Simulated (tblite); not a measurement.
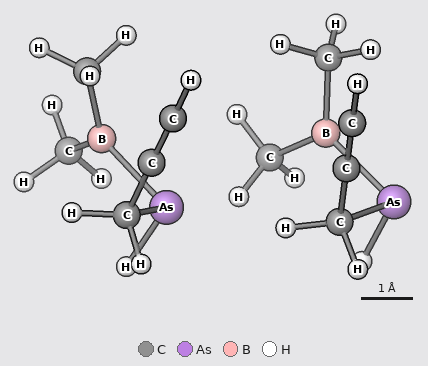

Two geometries of C5H10AsB, drawn at one scale. One is the start of a relaxation, the other its converged end. Style: ball-and-stick. Shown from a free direction.

Computed with tblite, GFN2-xTB geometry optimisation, gas phase. 

### Which of the two is the end point?

The left one is the relaxed one. Over 141 geometry steps the energy falls by 19.2 kJ/mol. The largest move after the best rigid fit is that of an H atom, 1.55 Å. By element the largest moves are H 1.55 Å, C 0.70 Å, As 0.29 Å, B 0.24 Å. Some distances before and after: As–H 1.559 → 1.516 Å, As–C 1.983 → 2.023 Å, As–B 2.060 → 2.024 Å, C–C 1.223 → 1.199 Å. Bond angles that change, for instance: B–C–H 109.8° → 114.3°, C–As–B 93.6° → 98.0°, H–C–H 109.6° → 105.9°. Among other motions, groups turn about As–B by about 35°, B–C by about 35°, B–C by about 25°. The run took 1.6 s on 1 thread of Arm Neoverse N1 (shared host).
